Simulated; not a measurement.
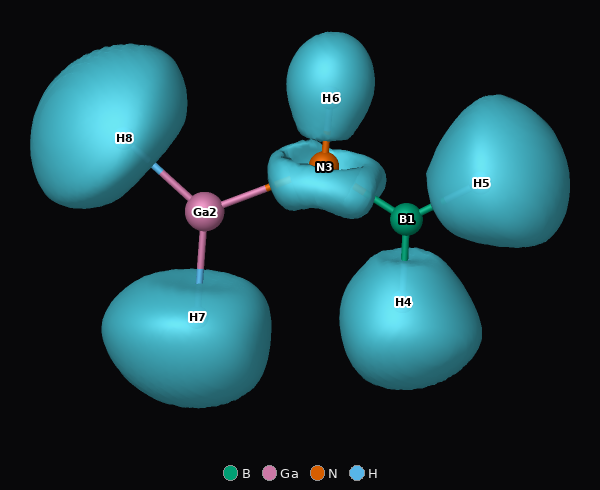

Figure. BGaH5N (SMILES B[NH][GaH2]). Isosurface of the electron localisation function at 0.8 (cyan), seen at a tilt. Only the valence region is drawn (cores and ρ < 0.01 e/Å³ removed).

Geometry: B3LYP-D3(BJ)/def2-SVP.

These are results of an electronic-structure code, isolated molecule in a Gaussian basis; Kohn-Sham density functional theory, functional PBE0, not measurements.

```yaml
atoms:
  - { symbol: B, position_ang: [-0.0822, -2.2666, 2.0581] }
  - { symbol: Ga, position_ang: [-1.6118, -0.7031, 0.1229] }
  - { symbol: N, position_ang: [-0.9739, -2.2371, 0.9713] }
  - { symbol: H, position_ang: [0.3306, -1.2226, 2.5108] }
  - { symbol: H, position_ang: [0.2672, -3.3236, 2.5342] }
  - { symbol: H, position_ang: [-1.2968, -3.1370, 0.6205] }
  - { symbol: H, position_ang: [-1.1012, 0.6615, 0.6799] }
  - { symbol: H, position_ang: [-2.6007, -0.9420, -1.0693] }
```

> Where are the electrons localised?

At this value the surface marks out five regions around hydrogen nuclei and one region on N in which the atom's valence shell and bonds are merged.

Values along some short contacts:
B–N (1.41 Å): the ELF peaks at about 0.95 between the atoms; a short, strongly polar bond. Ga–N (1.87 Å): the ELF peaks at about 0.90 in the valence shell of N, 0.6 Å from its nucleus, and is about 0.35 at the midpoint.

Time and hardware: the run behind this (8 atoms in its input) needed 7.5 s of wall time on one thread of Arm Neoverse V1. Command: `dft run input.yaml --threads 1 --pin off --max-ram 2610MiB --events-out events.jsonl --progress --plain --runs-dir runs`. The host was shared with other jobs. The program was a development build.
